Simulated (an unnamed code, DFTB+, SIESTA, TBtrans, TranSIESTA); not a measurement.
# Transport through ethenedithiolate between two Ag chains (relaxed at zero bias, lead layers held), part 3 of 5

A study of how the conductance of ethenedithiolate between two Ag chains (relaxed at zero bias, lead layers held) changes with the level of theory. The current runs along the third cell vector; the first and last atoms are layers of the leads.

SIESTA 5.4.2, the unnamed code, TranSIESTA 5.4.2, TBtrans 5.4.2 and DFTB+ 25.1; PBE, numerical atomic orbitals (DZP), PseudoDojo norm-conserving files converted to PSML; other levels are named step by step (the session's first sound run).

So far, transmission at the Fermi level: step 3 (the same cell by plane waves) 2.2e-4.

### Step 5. The junction at zero bias, case PBE, DZP

This step: PBE, numerical atomic orbitals (DZP), PseudoDojo norm-conserving files converted to PSML; open system by non-equilibrium Green functions (TranSIESTA 5.4.2).

System of this step: ethenedithiolate between two Ag chains as built, then relaxed. The cell holds 16 atoms: 10 Ag, 2 S, 2 H and 2 C. Cell: a = 9.377 Å, b = 9.000 Å, c = 31.924 Å, α = 90.0°, β = 90.0°, γ = 90.0°. Regions: left electrode layer, 3 atoms (3 Ag); scattering region, 10 atoms (4 Ag, 2 S, 2 H and 2 C); right electrode layer, 3 atoms (3 Ag). Vacuum lies along a and b. The structure's axis is c.

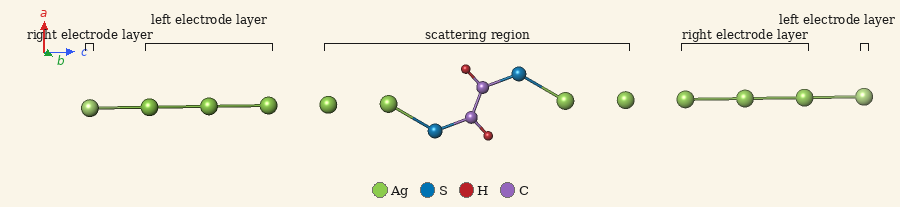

The cell of this step (silver green, sulfur blue, hydrogen red, carbon purple). Some periodic images of atoms are drawn too.

Now the junction itself. A periodic cycle gives a start, then the density is found from Green functions with open boundaries, summed on a complex contour that starts below the deepest valence shell.

The input, DEV.fdf:

```
SystemLabel DEV
NumberOfAtoms 16
NumberOfSpecies 4
%block ChemicalSpeciesLabel
  1 47 Ag
  2 16 S
  3 1 H
  4 6 C
%endblock ChemicalSpeciesLabel
LatticeConstant 1.0 Ang
%block LatticeVectors
  9.377461 0.000000 0.000000
  0.000000 9.000000 0.000000
  0.000000 0.000000 31.923852
%endblock LatticeVectors
AtomicCoordinatesFormat Ang
%block AtomicCoordinatesAndAtomicSpecies
  4.688730 4.500000 1.330000 1
  4.688730 4.500000 3.990000 1
  4.688730 4.500000 6.650000 1
  4.681267 4.500000 9.321721 1
  4.679486 4.500000 12.012027 1
  3.456144 4.500004 14.090788 2
  6.170769 4.500004 15.460996 3
  4.031767 4.500004 15.709593 4
  5.345694 4.500004 16.214261 4
  3.206694 4.500004 16.462857 3
  5.921317 4.500005 17.833064 2
  4.697975 4.500000 19.911825 1
  4.696193 4.500000 22.602131 1
  4.688730 4.500000 25.273852 1
  4.688730 4.500000 27.933852 1
  4.688730 4.500000 30.593852 1
%endblock AtomicCoordinatesAndAtomicSpecies
XC.Functional GGA
XC.Authors PBE
PAO.BasisSize DZP
PAO.EnergyShift 0.01 Ry
PAO.SplitNorm 0.15
Mesh.Cutoff 300 Ry
ElectronicTemperature 300 K
Spin non-polarized
MaxSCFIterations 200
SCF.MustConverge true
SCF.DM.Tolerance 0.002
SCF.H.Tolerance 0.03 eV
TS.SCF.DM.Tolerance 0.0001
TS.SCF.H.Tolerance 2.205e-04 Ry
SCF.Mixer.Method Pulay
SCF.Mixer.Weight 0.1
SCF.Mixer.History 10
WriteMullikenPop 1
%block kgrid.MonkhorstPack
  1 0 0 0.0
  0 1 0 0.0
  0 0 5 0.0
%endblock kgrid.MonkhorstPack
%block TS.Elecs
  Left
  Right
%endblock TS.Elecs
%block TS.Elec.Left
  HS ELEC.TSHS
  DM-init bulk
  chemical-potential Left
  semi-inf-direction -A3
  electrode-position 1
  bulk true
  Eta 0.0001 eV
  Out-of-core true
  tbt.Out-of-core false
%endblock TS.Elec.Left
%block TS.Elec.Right
  HS ELEC.TSHS
  DM-init bulk
  chemical-potential Right
  semi-inf-direction +A3
  electrode-position end -1
  bulk true
  Eta 0.0001 eV
  Out-of-core true
  tbt.Out-of-core false
%endblock TS.Elec.Right
%block TS.ChemPots
  Left
  Right
%endblock TS.ChemPots
%block TS.ChemPot.Left
  mu V/2
  contour.eq
    begin
      C-Left
      T-Left
    end
%endblock TS.ChemPot.Left
%block TS.Contour.C-Left
  part circle
  from -110.0 eV + V/2 to -10 kT + V/2
  points 40
  method g-legendre
%endblock TS.Contour.C-Left
%block TS.Contour.T-Left
  part tail
  from prev to inf
  points 10
  method g-fermi
%endblock TS.Contour.T-Left
%block TS.ChemPot.Right
  mu -V/2
  contour.eq
    begin
      C-Right
      T-Right
    end
%endblock TS.ChemPot.Right
%block TS.Contour.C-Right
  part circle
  from -110.0 eV - V/2 to -10 kT - V/2
  points 40
  method g-legendre
%endblock TS.Contour.C-Right
%block TS.Contour.T-Right
  part tail
  from prev to inf
  points 10
  method g-fermi
%endblock TS.Contour.T-Right
TS.Elecs.Neglect.Principal true
TS.Contours.Eq.Pole 2.5 eV
%block TS.Contours.nEq
  neq
%endblock TS.Contours.nEq
%block TS.Contour.nEq.neq
  part line
  from -|V|/2 - 5 kT to |V|/2 + 5 kT
  delta 0.02 eV
  method mid-rule
%endblock TS.Contour.nEq.neq
SaveElectrostaticPotential true
DM.UseSaveDM true
SolutionMethod transiesta
TS.Voltage 0 eV
TS.SCF.dQ.Converge false
TS.Contours.nEq.Eta 0.005 eV
```

Run with:

```
$ OMP_NUM_THREADS=1 mpirun -n 2 siesta DEV.fdf > dzp.scf0.out
```

Output:

```text
[set-up: chosen lines alone; mixer, timer, moment and ruler lines and repeats of a warning are left out throughout]
                           *  WELCOME TO SIESTA  *
reinit: Reading from file DEV.fdf
reinit: System Label: DEV
Semicore shell(s) with  8 electrons included in the valence for Ag
# WARNING: This information might be incomplete!
siesta: System type = chain
initatomlists: Number of atoms, orbitals, and projectors:     16   252   242
redata: Spin configuration                          = none
redata: Mesh Cutoff                                 =   300.0000 Ry
redata: Max. number of SCF Iter                     =      200
Total number of electrons:   212.000000
siesta: k-grid: Number of k-points = 3
ts: Voltage                                         =    0.0000 Volts
ts: Electronic temperature                          =  300.000000 K
ts: Solution method                                 =    BTD
ts:           >> Electrodes <<
ts: >> Left
ts:   Semi-infinite direction for electrode         = negative wrt. E3
ts:   Chemical shift                                =    0.000000 eV
ts:   Electronic temperature                        =  300.000000 K
ts:   Bulk H, S in electrode region                 =    T
ts: >> Right
ts:   Semi-infinite direction for electrode         = positive wrt. E3
ts:   Chemical shift                                =    0.000000 eV
ts:   Electronic temperature                        =  300.000000 K
ts:   Bulk H, S in electrode region                 =    T
ts:            >> Residual contour <<
ts:    Number of poles                              =   16
ts:          >> Equilibrium contour <<
 Left principal cell is perfect!
 Right principal cell is perfect!
Attempting to read DM, EDM from TSDE file... Failed...
Attempting to read DM from file... Failed...
transiesta: Initialization run using siesta
InitMesh: MESH = 100 x 96 x 360 = 3456000
InitMesh: Mesh cutoff (required, used) =   300.000   314.291 Ry
[...]
iscf     Eharris(eV)        E_KS(eV)     FreeEng(eV)     dDmax    Ef(eV) dHmax(eV)
   scf:    1   -42806.417700   -43004.317751   -43004.365550  1.813713 -2.243815 35.587474
   scf:    2   -43038.875143   -43069.955533   -43069.964262  0.864186 -2.122693 36.558448
   scf:    3   -43107.530089   -43091.689712   -43091.704314  0.288331 -3.121941 20.403911
   scf:    4   -43067.407553   -43093.179096   -43093.179705  0.751749 -4.189954 18.865840
   scf:    5   -43108.383690   -43102.241484   -43102.296647  0.189448 -4.072622  8.268965
   scf:    6   -43084.770352   -43100.211666   -43100.211721  0.566670 -3.802687 13.655092
   scf:    7   -43101.065165   -43100.649261   -43100.650110  0.017409 -3.880880 12.887607
   scf:    8   -43082.817811   -43100.624887   -43100.625746  0.732721 -4.331444 12.160810
   scf:    9   -43100.530722   -43100.578638   -43100.579390  0.009500 -4.356800 12.358640
   scf:   10   -43104.857459   -43105.133538   -43105.204970  0.388367 -4.203310  0.413736
   scf:   11   -43104.875579   -43105.036308   -43105.105951  0.047152 -4.198341  1.734362
   scf:   12   -43104.513612   -43105.001923   -43105.072910  0.114645 -4.273762  2.260510
   scf:   13   -43104.796460   -43104.912253   -43104.981735  0.033468 -4.247127  2.722773
   scf:   14   -43100.369129   -43103.903404   -43103.955665  0.288938 -4.192852  6.363020
   scf:   15   -43104.762397   -43104.359680   -43104.419470  0.044705 -4.190725  5.095440
   scf:   16   -43105.391454   -43105.012649   -43105.082089  0.095791 -4.213245  2.080314
   scf:   17   -43105.086112   -43105.051055   -43105.121065  0.010287 -4.216840  1.747785
   scf:   18   -43104.897620   -43105.102302   -43105.173664  0.093163 -4.235275  1.147144
   scf:   19   -43105.134549   -43105.119635   -43105.191172  0.009569 -4.236866  0.880233
   scf:   20   -43105.147894   -43105.142921   -43105.214582  0.024485 -4.231302  0.099341
   scf:   21   -43105.143371   -43105.143222   -43105.214870  0.002340 -4.231422  0.029756
   scf:   22   -43105.143024   -43105.143209   -43105.214839  0.002440 -4.231290  0.043807
   scf:   23   -43105.143275   -43105.143254   -43105.214892  0.000913 -4.231494  0.015588
SCF Convergence by DM+H criterion
max |DM_out - DM_in|         :     0.0009131427
max |H_out - H_in|      (eV) :     0.0155875332
SCF cycle converged after 23 iterations
[...]
*  WELCOME TO TRANSIESTA  *
[...]
transiesta: Initializing bulk DM in electrodes.
[...]
transiesta: Charge distribution, target =    212.00000
Total charge                  [Q]  :    212.03089
Device                        [D]  :     97.70337
Left                          [E1] :    56.64804
Left                 / device [C1] :     0.33974
Right                         [E2] :    56.64804
Right                / device [C2] :     0.33974
Other                         [O]  :      0.35196
Excess charge                [dQ]  :  3.08927E-02
ts-q:         D        E1        C1        E2        C2         dQ
[... further lines left out ...]
ts-q:    97.977    56.648     0.334    56.648     0.334  0.293E+00
ts-scf:    5   -51501.287437   -51500.488823   -51500.488823  0.194243 -4.231494  3.007760
ts-q:    97.482    56.648     0.335    56.648     0.335 -0.201E+00
ts-scf:    6   -51495.628193   -51498.571980   -51498.571980  0.174814 -4.231494  1.961705
ts-q:    97.324    56.648     0.334    56.648     0.334 -0.360E+00
ts-scf:    7   -51496.471036   -51497.639962   -51497.639962  0.056966 -4.231494  3.570298
ts-q:    97.608    56.648     0.333    56.648     0.333 -0.772E-01
ts-scf:    8   -51500.558774   -51499.191215   -51499.191215  0.100884 -4.231494  0.706156
ts-q:    97.639    56.648     0.333    56.648     0.333 -0.460E-01
ts-scf:    9   -51499.474011   -51499.331810   -51499.331810  0.011019 -4.231494  0.399537
ts-q:    97.730    56.648     0.333    56.648     0.333  0.447E-01
ts-scf:   10   -51500.050608   -51499.708500   -51499.708500  0.032317 -4.231494  0.516586
ts-q:    97.669    56.648     0.333    56.648     0.333 -0.165E-01
ts-scf:   11   -51499.192838   -51499.458434   -51499.458434  0.021777 -4.231494  0.100131
ts-q:    97.674    56.648     0.333    56.648     0.333 -0.110E-01
ts-scf:   12   -51499.505810   -51499.482031   -51499.482031  0.001959 -4.231494  0.044970
ts-q:    97.678    56.648     0.333    56.648     0.333 -0.722E-02
ts-scf:   13   -51499.513949   -51499.497937   -51499.497937  0.001338 -4.231494  0.007116
ts-q:    97.678    56.648     0.333    56.648     0.333 -0.710E-02
ts-scf:   14   -51499.499125   -51499.498529   -51499.498529  0.000048 -4.231494  0.005874
ts-q:    97.678    56.648     0.333    56.648     0.333 -0.664E-02
ts-scf:   15   -51499.502651   -51499.500582   -51499.500582  0.000168 -4.231494  0.001331
ts-q:    97.679    56.648     0.333    56.648     0.333 -0.645E-02
ts-scf:   16   -51499.502259   -51499.501417   -51499.501417  0.000069 -4.231494  0.000595
SCF Convergence by DM+H criterion
max |DM_out - DM_in|         :     0.0000693254
max |H_out - H_in|      (eV) :     0.0005954644
     Q(TS) - Q(dev)          :    -0.0064541820
SCF cycle converged after 16 iterations
[...]
siesta: E_KS(eV) =           -43105.2647
[...]
Max    0.174494    constrained
[...]
Max    0.167029    constrained
[...]
transiesta: Charge distribution, target =    212.00000
Total charge                  [Q]  :    211.99355
Device                        [D]  :     97.67861
Left                          [E1] :    56.64804
Left                 / device [C1] :     0.33344
Right                         [E2] :    56.64804
Right                / device [C2] :     0.33344
Other                         [O]  :      0.35196
Excess charge                [dQ]  : -6.45418E-03
[...]
siesta: Final energy (eV):
siesta:  Band Struct. =   -6318.728839
siesta:       Kinetic =   14988.062402
siesta:       Hartree =   32991.006814
siesta:         Edftu =       0.000000
siesta:       Eso     =       0.000000
siesta:    Ext. field =       0.000000
siesta:         Exch. =   -6249.390322
siesta:         Corr. =    -361.284285
siesta:     Bulk bias =       0.000000
siesta:   Exch.-corr. =   -6610.674607
siesta:  Ion-electron =  -81698.945025
siesta:       Ion-ion =   -2774.714279
siesta:       Ekinion =       0.000000
siesta: D3 dispersion =       0.000000
siesta:         Total =  -43105.264696
ts:         E-dN  =       0.000000
ts:     Band Stru =   -2684.910838
ts:       Kinetic =    6268.198283
ts:      Ion-elec =  -81373.317627
ts:         Total =  -51499.501417
siesta:         Fermi =      -4.231494
siesta: Atomic forces (eV/Ang):
siesta:      1   -0.000005    0.000000    0.000963
siesta:      2   -0.001564    0.000000   -0.174494
siesta:      3    0.029398   -0.000000    0.059703
siesta:      4   -0.032226   -0.000000    0.167029
siesta:      5   -0.024077    0.000001    0.017123
siesta:      6    0.029801   -0.000000    0.015675
siesta:      7   -0.001029   -0.000000    0.037820
siesta:      8   -0.001574   -0.000002    0.011663
siesta:      9    0.001615    0.000000   -0.011750
siesta:     10    0.000974    0.000000   -0.037780
siesta:     11   -0.029787   -0.000001   -0.015628
siesta:     12    0.024077    0.000001   -0.017122
siesta:     13    0.032225   -0.000000   -0.167028
siesta:     14   -0.029396   -0.000000   -0.059703
siesta:     15    0.001565    0.000000    0.174494
siesta:     16    0.000006    0.000000   -0.000963
siesta: ----------------------------------------
siesta:    Tot    0.000003   -0.000000    0.000000
[...]
WARNING: BASIS_ENTHALPY and BASIS_HARRIS_ENTHALPY files are deprecated. They will be removed in future releases.
[...]
Mulliken Atomic Populations:
Atom #   charge [q] valence [e]  Species
     1     0.000000   19.000000  Ag
     2     0.000953   18.999047  Ag
     3     0.008303   18.991697  Ag
     4    -0.071551   19.071551  Ag
     5     0.070408   18.929592  Ag
     6    -0.043263    6.043263  S
     7    -0.205545    1.205545  H
     8     0.243922    3.756078  C
     9     0.243922    3.756078  C
    10    -0.205546    1.205546  H
    11    -0.043262    6.043262  S
    12     0.070408   18.929592  Ag
    13    -0.071551   19.071551  Ag
    14     0.008303   18.991697  Ag
    15     0.000953   18.999047  Ag
    16    -0.000000   19.000000  Ag
--------------------
 Total     0.006454
[...]
dhscf: Vacuum level (max, mean) =    0.255614    0.066635 eV
[...]
Job completed
Job completed
```

Hardware: 2 MPI ranks of AMD EPYC 7R43, shared host.

Numbers from this step:

| Quantity | Value |
| --- | --- |
| orbitals | 252 |
| excess charge of the open region | -0.00645 e |

The open region is not held to a fixed charge; it ends 0.0065 electron under neutrality, which is small.

### Step 6. Transmission at zero bias, case PBE, DZP

This step: PBE, numerical atomic orbitals (DZP), PseudoDojo norm-conserving files converted to PSML; open system by non-equilibrium Green functions (TBtrans 5.4.2).

T(E) comes from the Green function of the saved Hamiltonian with both leads attached, energy by energy.

The input, TBT.fdf:

```
TS.Voltage 0 eV
%block TBT.k
  1 0 0 0.0
  0 1 0 0.0
  0 0 1 0.0
%endblock TBT.k
%block TBT.Contour.line
  from -2.0125 eV to 2.0125 eV
  delta 0.025 eV
  method mid-rule
%endblock TBT.Contour.line
TBT.T.Bulk true
TBT.DOS.Gf true
TBT.T.Eig 3
TBT.Elecs.Eta 0.0001 eV
TBT.DOS.A true
TBT.Current.Orb true
%include DEV.fdf
```

Run with:

```
$ OMP_NUM_THREADS=1 mpirun -n 2 tbtrans TBT.fdf > dzp.tbt0.out
```

Output:

```text
[set-up: chosen lines alone; mixer, timer, moment and ruler lines and repeats of a warning are left out throughout]
                           *  WELCOME TO TBtrans  *
reinit: Reading from file TBT.fdf
reinit: System Label: DEV
tbt: Number of transport k-points = 1
tbt: Electronic temperature (reference)             =  300.0000 K
tbt: No applied bias
tbt:           >> Electrodes <<
tbt: >> Left
tbt:   Chemical shift                               =    0.000000 eV
tbt:   Electronic temperature                       =  300.000000 K
tbt:   Electrode self-energy imaginary Eta          =  0.1000E-03 eV
tbt: >> Right
tbt:   Chemical shift                               =    0.000000 eV
tbt:   Electronic temperature                       =  300.000000 K
tbt:   Electrode self-energy imaginary Eta          =  0.1000E-03 eV
ts:              >> TBtrans contour <<
 Left principal cell is perfect!
 Right principal cell is perfect!
Region (10): [A]-device
  [ 4 -- 13 ]
  [ 1 -- 3 ]
  [ 4 -- 5 ]
  [ 14 -- 16 ]
  [ 12 -- 13 ]
Region (4): [TRI] device region
tbt: Estimated file size of DEV.TBT.nc: 7.026 MB
[...]
Currents (ensure entire Fermi function window):
Left -> Right, V [V] / I [A]:  0.00000     V /  0.00000     A
Left -> Right, V [V] / P [W]:  0.00000     V /  0.00000     W
```

This step gave:

| Quantity | Value |
| --- | --- |
| transmission at the Fermi level | 2.80e-5 |
| open channels of the lead | 0.9997 |
| conductance | 2.88e-5 G₀ |
| thermopower | -55.83 μV/K |

One spin; set to 0 where a lead has no channel. Table of transmission by energy, zero at the Fermi level:

```tsv
energy (eV)	transmission
-2.000	1.02
-1.925	0.935
-1.800	0.507
-1.600	2.3e-5
-1.400	0
-1.200	0
-1.000	2.2e-4
-0.800	8.5e-6
-0.600	8.8e-6
-0.400	7.1e-6
-0.200	9.4e-7
0.000	2.8e-5
0.200	8.5e-5
0.400	1.6e-4
0.600	2.4e-4
0.800	3.4e-4
1.000	4.4e-4
1.200	5.6e-4
1.400	6.9e-4
1.600	8.5e-4
1.800	0.00103
2.000	0.00125
```

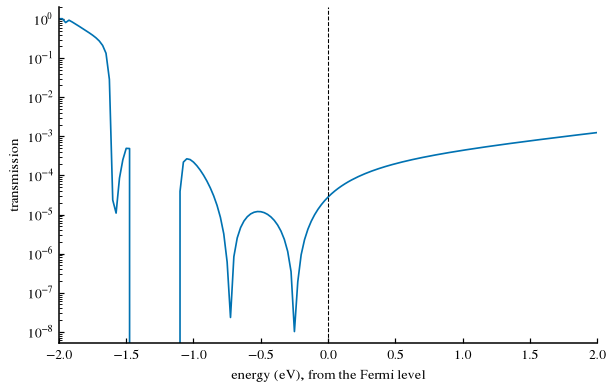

Transmission, plotted against energy.

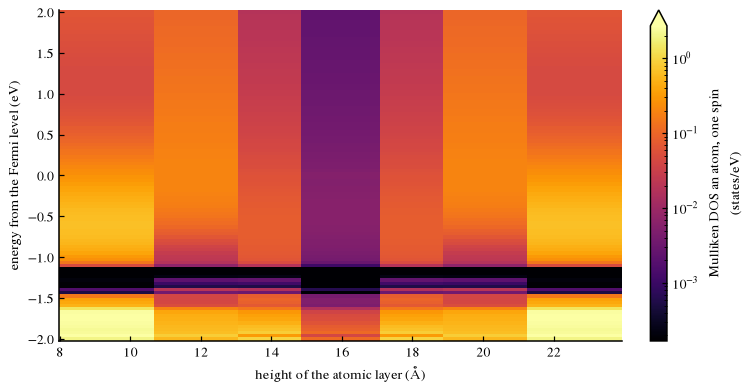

Mulliken DOS an atom, one spin over height of the atomic layer and energy from the Fermi level.

One spin. Table of open channels of the lead by energy, zero at the Fermi level:

```tsv
energy (eV)	open channels of the lead
-2.000	3.00
-1.500	0.998
-1.000	0.999
-0.500	0.999
0.000	1.000
0.500	1.000
1.000	1.000
1.500	1.000
2.000	1.000
```

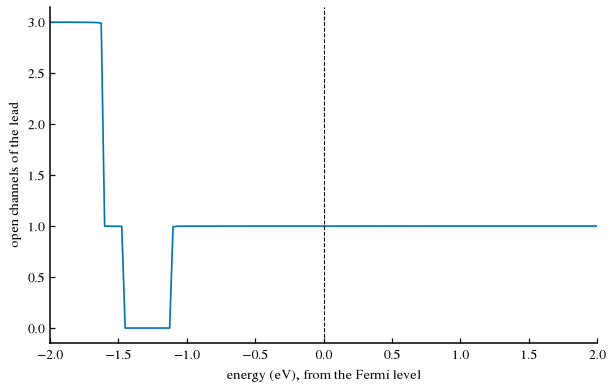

Open channels of the lead, plotted against energy.

Eigenchannel transmission against energy, zero at the Fermi level:

```tsv
energy (eV)	channel 1	channel 2	channel 3
-2.000	0.989	0.0281	4.8e-4
-1.500	4.9e-4	6.7e-10	3.3e-10
-1.000	2.2e-4	4.7e-13	2.9e-13
-0.500	1.2e-5	5.1e-13	4.3e-14
0.000	2.8e-5	1.4e-9	4.4e-14
0.500	2.0e-4	4.1e-15	2.1e-15
1.000	4.4e-4	1.2e-15	6.3e-16
1.500	7.7e-4	1.5e-15	4.7e-16
2.000	0.00125	5.8e-15	8.0e-16
```

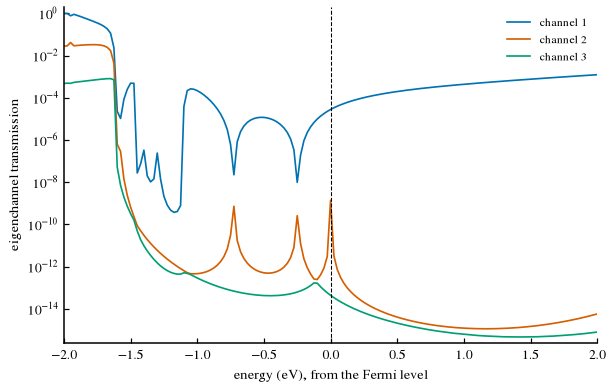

Eigenchannel transmission, plotted against energy.

The conductance is 2.9e-5 G0. At the Fermi level one eigenchannel carries it, with T = 2.8e-5. The thermopower is negative, since T(E) rises through the Fermi level. By hand: With G0 = 2e²/h = 77.48 µS, G = 2.9e-5 × 77.48 µS = 0.00223 µS, a resistance of 448 MΩ. Mott's formula S = −(π²k²T/3e) d ln T/dE has the factor 7.33 µV/K × eV at 300 K; T(−0.05 eV) = 1.79e-5 and T(+0.05 eV) = 4.00e-5 give a slope of 8.06 per eV and S ≈ -59.0 µV/K, against -55.8 from the full integral.

### Step 7. Self-consistent junction, 0 V, case basis SZ

This step: PBE, numerical atomic orbitals (SZ), PseudoDojo norm-conserving files converted to PSML; open system by non-equilibrium Green functions (TranSIESTA 5.4.2).

Changed here: basis SZ. A smaller basis is cheaper as a rule and a larger one more complete; the conductance shows what that is worth. The electrode was run again at this level first.

DEV.fdf, as its differences from that of step 5:

```diff
@@ -36,3 +36,3 @@
 XC.Authors PBE
-PAO.BasisSize DZP
+PAO.BasisSize SZ
 PAO.EnergyShift 0.01 Ry
```

Run with:

```
$ OMP_NUM_THREADS=1 mpirun -n 2 siesta DEV.fdf > szp.scf0.out
```

Output:

```text
[...]
initatomlists: Number of atoms, orbitals, and projectors:     16   118   242
siesta: k-grid: Number of k-points = 3
ts: Voltage                                         =    0.0000 Volts
Attempting to read DM, EDM from TSDE file... Failed...
Attempting to read DM from file... Failed...
InitMesh: MESH = 100 x 96 x 360 = 3456000
[...]
iscf     Eharris(eV)        E_KS(eV)     FreeEng(eV)     dDmax    Ef(eV) dHmax(eV)
[...]
ts-scf:   15   -51661.301711   -51661.290053   -51661.290053  0.001722 -2.544964  0.059528
[...]
mix: Pulay -- inversion failed, > SVD [rank/size] 4 / 9
ts-q:    97.903    56.775     0.234    56.775     0.234  0.147E+00
ts-scf:   18   -51661.309300   -51661.309021   -51661.309021  0.000042 -2.544964  0.000406
[...]
SCF Convergence by DM+H criterion
max |DM_out - DM_in|         :     0.0000417494
max |H_out - H_in|      (eV) :     0.0004059421
     Q(TS) - Q(dev)          :     0.1467782697
SCF cycle converged after 18 iterations
Total charge                  [Q]  :    212.14678
Excess charge                [dQ]  :  1.46778E-01
siesta:         Total =  -43082.958690
siesta:         Fermi =      -2.544964
dhscf: Vacuum level (max, mean) =    1.785431    0.468674 eV
Job completed
```

Numbers from this step:

```yaml
orbitals: 118
excess_charge_of_the_open_region: 0.147 e
```

The open region is not held to a fixed charge; it ends 0.15 electron over neutrality, which is much: levels can be shifted. The largest force on an atom between the electrode layers and over 3 Å from them is 3.8 eV/Å.

(Continued in part 4 of 5.)

[Logs are printed without paths, hosts, clocks, repeated set-up lines and the standing remarks that a program may print on its own settings, such as how far it seeks lower states.]

[Hosts, paths, dates, database ids (printed as entryN), source tags and the programs' standing remarks are cut or masked in the printed files.]

[The hand estimate by Mott's formula is printed only where it lies within 25 % of the full integral.]
